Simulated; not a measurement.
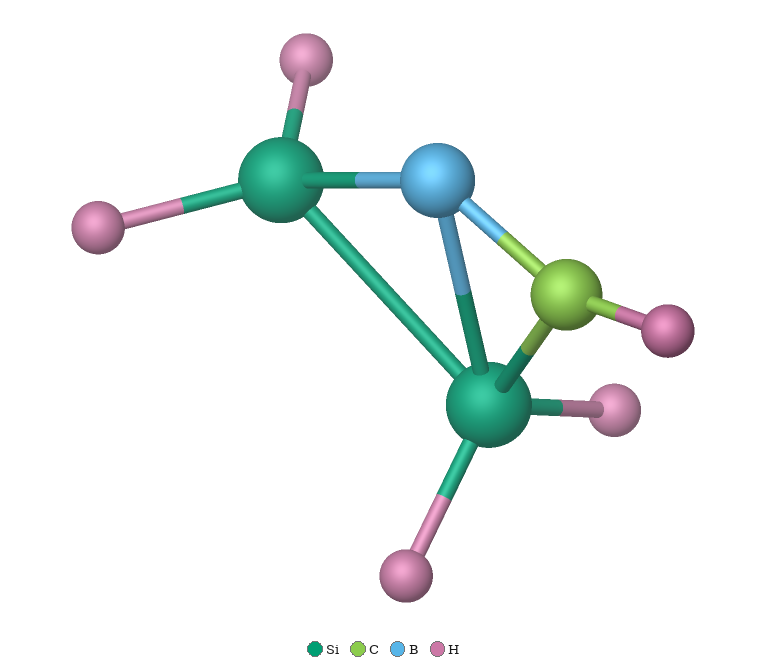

The computed structure is the end point of a PBE-D4/def2-SVP optimisation. No frequency run is at hand to confirm it as a minimum. Method: RKS PBE-D4/def2-SVP.

Q: Give the dipole moment at this level.

A: 0.54 D.

Q: What is the dispersion correction?

A: −21.0 kJ/mol.

Cost: the run behind this (9 atoms in its input) took 48 s on 2 threads of Arm Neoverse V2. The host was shared with other jobs. The program was a development build.
